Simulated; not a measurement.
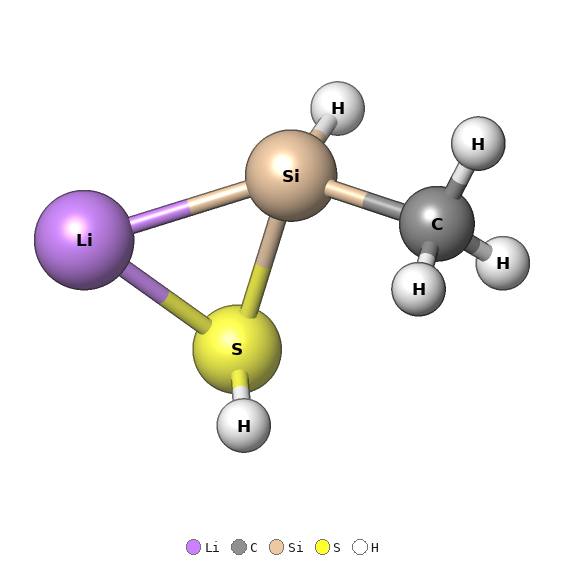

The computed structure is the end point of a PBE0-D4/def2-TZVP optimisation. No frequency run is at hand to confirm it as a minimum. Method: RKS PBE0-D4/def2-TZVPP.

Estimate the HOMO energy (Kohn–Sham orbital).

Answer. −5.17 eV.

Estimate the dispersion correction.

Answer. −16.1 kJ/mol.

What is the LUMO energy (Kohn–Sham orbital)?

Answer. −1.07 eV.

Timing: a run of the PBE0-D4/def2-TZVPP calculation behind this (9 atoms in its input) needed 3.7 s of wall time on 2 threads of Intel Xeon Platinum 8175M. The host was shared with other jobs. The program was a development build.
